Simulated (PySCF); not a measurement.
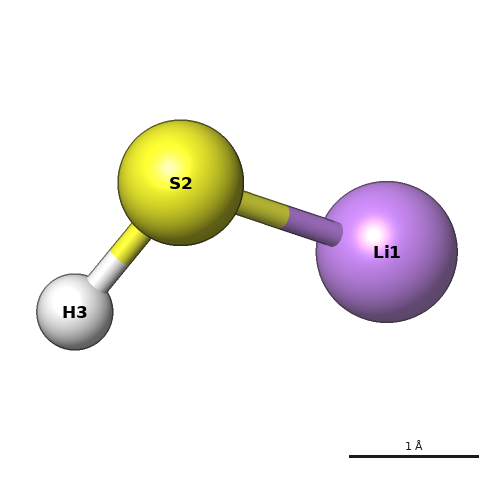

The view is orthographic, and the bar gives the scale. The geometry was computed by an optimisation with PBE0-D3(BJ)/def2-SVP. No frequency run is at hand to confirm it as a minimum.

Reconstruct the coordinates (Å) as seen: x to the right, y up, z towards the viewer, origin at the mean of the atomic positions.

```xyz
3
HLiS
Li   1.34  -0.02  -0.75
S   -0.26   0.51   0.57
H   -1.08  -0.49   0.19
```

Time and hardware: the PBE0-D3(BJ)/def2-SVP geometry optimisation behind this (3 atoms in its input) took 2.2 s of wall time on one thread (processor not recorded).
